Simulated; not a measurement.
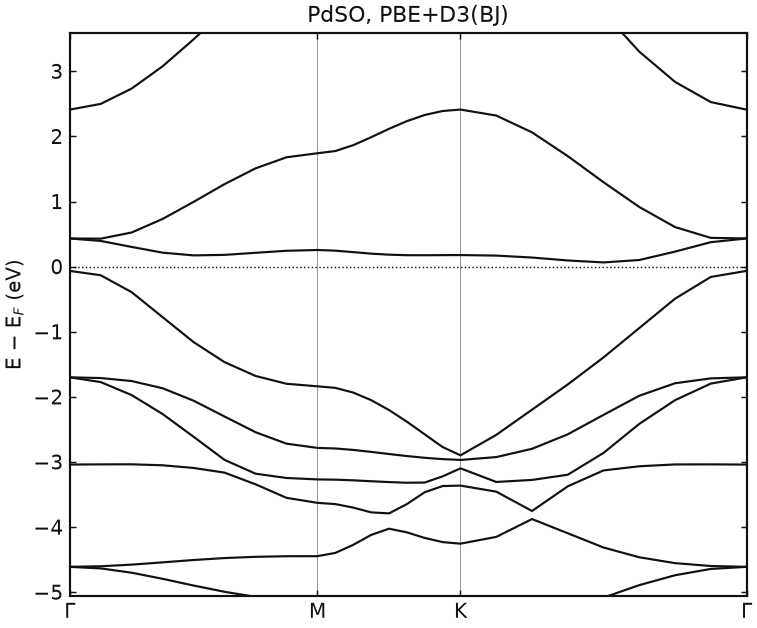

Describe the figure.

Band structure of PdSO (slab), 3 atoms in the cell, 1H type, biaxial strain −0.040, atoms relaxed. Computed with an electronic-structure code: DFT PBE+D3(BJ), scalar-relativistic, plane waves, PAW, no spin polarisation, 12×12×1 k mesh, 420 eV cutoff, Gaussian smearing of 0.1 eV. Energies are counted from the Fermi level, put mid-gap where there is a gap.

The bands leave a gap. The gap along this path is 0.13 eV and indirect, from the valence-band top at Γ to the conduction-band bottom between K and Γ; the smallest direct gap is 0.50 eV, at Γ. It is not wide against the smearing used. The top valence level at Γ is a single band, not degenerate (spin aside). The top valence band spans 2.8 eV and the lowest conduction band 0.4 eV. The direct gaps are 2.09 eV at M, 0.50 eV at Γ and 3.08 eV at K.

Timing: the PBE+D3(BJ) relaxation behind this (3 atoms in its input) needed 47 s of wall time on one thread (processor not recorded). The program was a development build.
